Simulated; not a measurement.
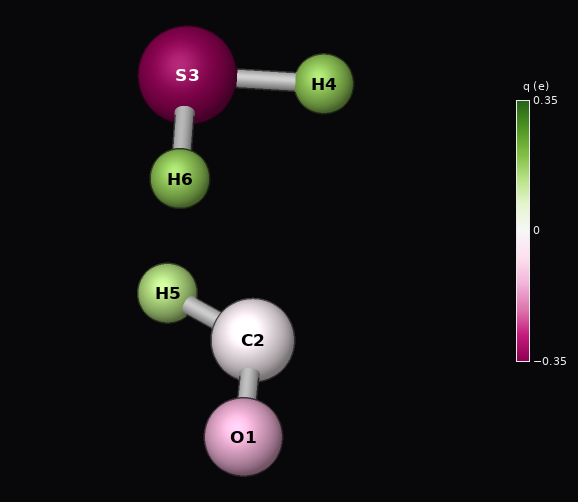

Atoms are coloured by their Mulliken charges. State: neutral, doublet. Computed geometry: PBE0-D4/def2-TZVP optimisation. No frequency run is at hand to confirm it as a minimum. Method: UKS PBE0-D4/def2-TZVP.

List the Mulliken charges.

```tsv
atom	value (e)
O1	−0.15
C2	−0.03
S3	−0.35
H4	0.19
H5	0.15
H6	0.19
```

Mulliken values depend strongly on the basis set and can even reverse the polarity of a bond.

The PBE0-D4/def2-TZVP run behind this (6 atoms in its input) needed 22 s of wall time on 2 threads of Intel Xeon 6975P-C. The host was shared, and the program was a development build.
